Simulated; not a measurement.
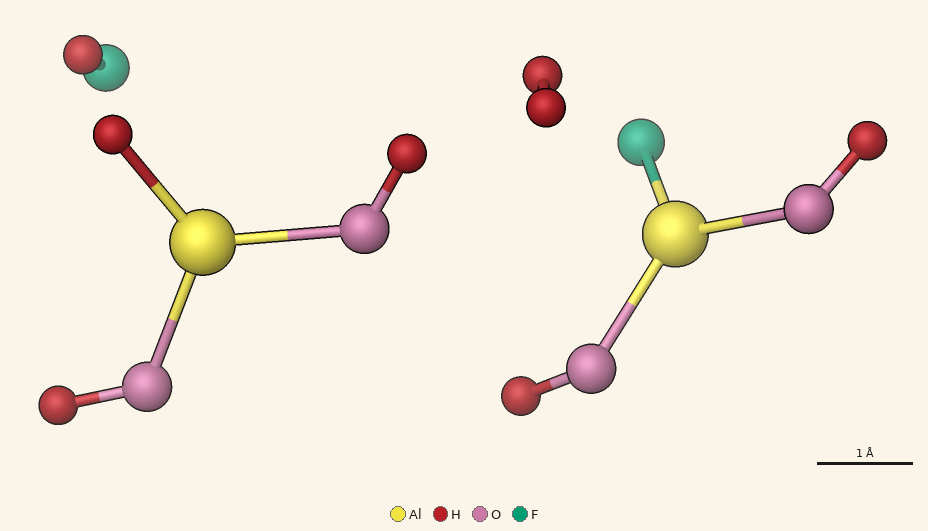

Two geometries of AlH4O2F, drawn at one scale. One is the start of a relaxation, the other its converged end. The picture is a ball-and-stick view, seen at a tilt.

All numbers below come from RKS PBE-D4/def2-SVP. Settings: no spin polarisation; force threshold 0.03 eV/Å; at most 50 steps.

### Which of the two is the end point?

The right one is the relaxed one. The run was meant to prepare an end point of a later path (reaction) calculation, from a guessed geometry; whether the relaxed structure still is that end point isn't judged here. The energy falls by 1.514 eV in 15 accepted moves (16 points after the start). Largest force component: 0.5 eV/Å at the start, 0.022 eV/Å at the end. The line search rejected the trial step at point 13 of the run, counted from 0. The F atom moves most after the best rigid fit: 1.09 Å. Largest moves by element: F 1.09 Å, H 1.04 Å, Al 0.73 Å, O 0.34 Å. Near-neighbour distances that change, for instance: F–H 0.934 → 2.346 Å, Al–F 2.880 → 1.684 Å, H–H 1.859 → 0.774 Å, Al–H 1.576 → 2.332 Å. New bonds form, among them: Al–F (2.88 → 1.68 Å), H–H (1.86 → 0.77 Å). Bonds break, among them: Al–H (1.58 → 2.33 Å), F–H (0.93 → 2.35 Å). Among the angles between lasting bonds that change: Al–O–H 124.0° → 121.8°. Cost: 45 s on 1 thread of Arm Neoverse V1 (shared host), peak memory 0.14 GiB.
